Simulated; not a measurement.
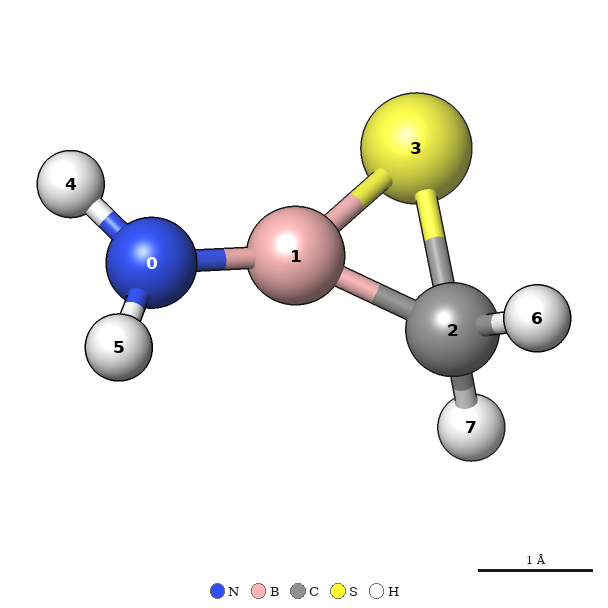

The structure as it stands in the input. Atoms are numbered from 0, in the order of the input.

The calculation was set up as follows.

```yaml
crystal:
  periodic: [false, false, false]
  atoms:
    - {symbol: N, position_ang: [-0.502024, 1.402059, -0.174136]}
    - {symbol: B, position_ang: [-0.174969, 0.063775, -0.253052]}
    - {symbol: C, position_ang: [0.580378, -1.110057, 0.370835]}
    - {symbol: S, position_ang: [-0.392926, -1.414875, -1.197379]}
    - {symbol: H, position_ang: [-1.088451, 1.862181, -0.848229]}
    - {symbol: H, position_ang: [-0.171832, 1.997568, 0.564809]}
    - {symbol: H, position_ang: [1.653931, -1.220535, 0.245351]}
    - {symbol: H, position_ang: [0.188094, -1.637215, 1.236101]}
basis:
  gaussian: {orbitals: def2-SVP}
hamiltonian: {xc: {name: r2SCAN}, dispersion: d3bjatm}
md: {timestep: 1 fs, n_steps: 20, ensemble: nvt_nose_hoover, temperature: 500, initial_velocities: maxwell_boltzmann, seed: 116}
```

Command:

```sh
dft run in.yaml --threads 2 --pin off --events-out ev --progress --plain --max-ram 4352MiB
```

Result (its end):

```
mean field -14096.42658802 eV, -518.0341222086 hartree, gradient 9.6e-6 eV, S^2 0.000000; 1 other end points of the search recorded, 0 dependent functions left out
the calculation of the forces begins
reference -14096.42659645 eV, -518.0341225182 hartree; 19, 19 occupied and 61, 61 virtual orbitals, 921 factors
md step    20: t =    20.00 fs  T =   227.2 K  F+E_penalty+E_count = -14096.46750836 eV  E_kin = 0.176177 eV  conserved = -14096.29480164 eV  (30 SCF iters, 3 dispersion substeps)
Total energy: -14096.46751679 eV, -518.0356263130 hartree
Atom 0 at    -0.484769     1.392699    -0.217435 Å, force    -0.038710    -1.620851    -0.534620 eV/Å
Atom 1 at    -0.206909     0.012888    -0.207970 Å, force     0.876197     0.757108     1.178331 eV/Å
Atom 2 at     0.659751    -1.131924     0.458913 Å, force    -1.421813     1.168685    -1.254697 eV/Å
Atom 3 at    -0.419333    -1.383012    -1.224044 Å, force     0.625302    -0.779741     0.390179 eV/Å
Atom 4 at    -1.067566     1.703312    -0.965541 Å, force    -0.491264     0.457872    -0.558099 eV/Å
Atom 5 at    -0.380576     2.070608     0.497466 Å, force     0.359814     0.469848     0.893304 eV/Å
Atom 6 at     1.741041    -1.110806     0.295939 Å, force     0.070788    -0.297321    -0.095639 eV/Å
Atom 7 at     0.285713    -1.738178     1.286960 Å, force     0.019687    -0.155601    -0.018760 eV/Å
Dipole moment:    -0.026994     0.513821     0.266647 e Å
```

Self-consistency was reached.

Time and hardware: the calculation behind this (8 atoms in its input) took 49 s (wall time) on 2 threads of Arm Neoverse V1. The host was shared, and the program was a development build.
